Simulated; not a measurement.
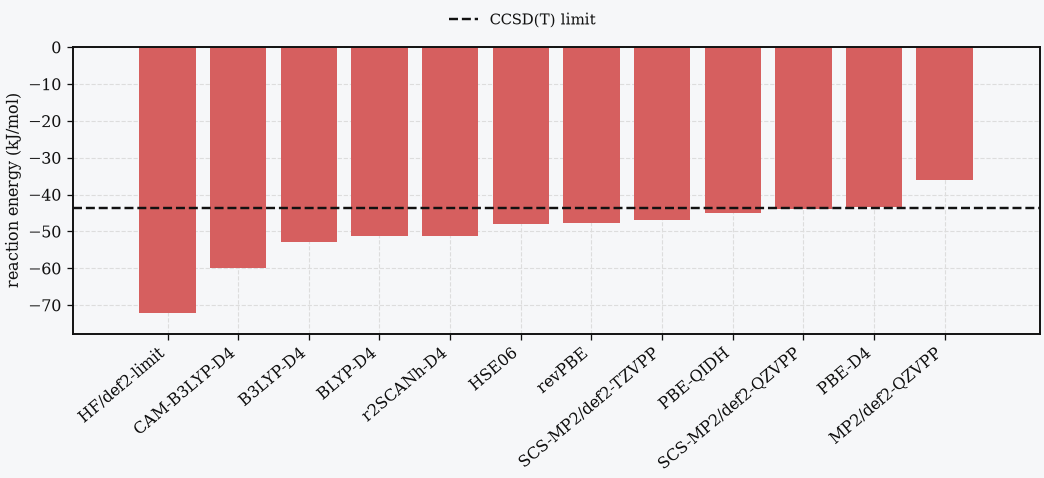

Electronic reaction energy of CH₃BCl₂Se (C[Se]B(Cl)Cl) + HF (F) → CH₃BClFSe (C[Se]B(F)Cl) + HCl (Cl) (SMILES in brackets) at several levels (functionals in def2-TZVPP unless a basis is named), isolated molecules at PBE0-D4 triple-zeta geometries, minima by their frequencies, no zero-point or thermal terms. The line is frozen-core CCSD(T) at the basis limit (MP2 extrapolated from triple and quadruple zeta, plus CCSD(T) less MP2 in a smaller set). PBE-QIDH holds a correlation term that converges slowly with the basis, so part of the distance to the limit is basis error. No dispersion term is added to HSE06, revPBE and PBE-QIDH. The distance of SCS-MP2/def2-TZVPP, SCS-MP2/def2-QZVPP and MP2/def2-QZVPP to the limit includes basis error. The limit lies 5.8 kJ/mol from CCSD(T)/def2-TZVPP, so the line itself is uncertain by a part of that.

Which level comes closest to the line (CCSD(T) limit), and which misses most?

Closest SCS-MP2/def2-QZVPP (−44.0 kJ/mol) and PBE-D4 (−43.3 kJ/mol), against −43.6 kJ/mol; farthest HF/def2-limit (−72.1 kJ/mol).

What do zero-point energy and temperature add?

Zero-point change −2.9 kJ/mol; at 298.15 K and 1 bar the CCSD(T) limit plus thermal terms gives an enthalpy of reaction of −47.4 and a free energy of −48.0 kJ/mol (harmonic PBE0-D4 modes, ideal gas).

Note: no scalar relativity up to krypton; outer-core shells are correlated without core-valence functions, which makes the correlated values less sure; one conformer of each flexible molecule.
